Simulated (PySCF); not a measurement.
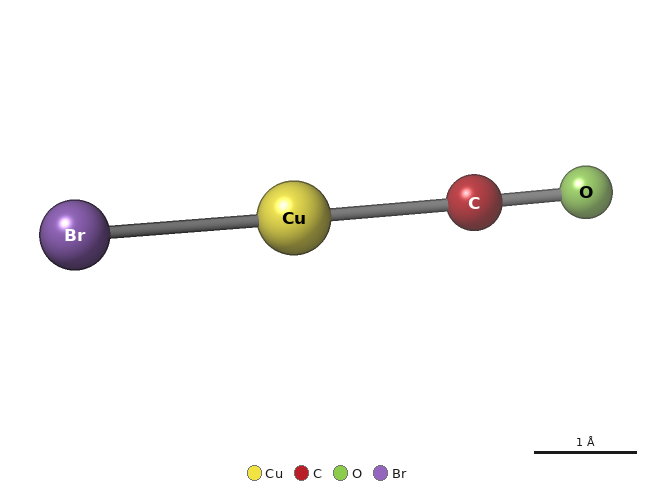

Depth is shown by fading: the farther an atom, the more it takes the colour of the background. The species is neutral and a spin singlet. Computed geometry: PBE0-D3(BJ)/def2-SVP optimisation. No frequency run is at hand to confirm it as a minimum. Masses are those of the most abundant isotopes; constants are for the rigid equilibrium geometry.

What kind of rotor is it, and what are its rotational constants in GHz?

Answer. A linear rotor (C∞v) with B = 1.01 GHz.

The PBE0-D3(BJ)/def2-SVP geometry optimisation behind this (4 atoms in its input) took 17 s (wall time) on one thread (processor not recorded).
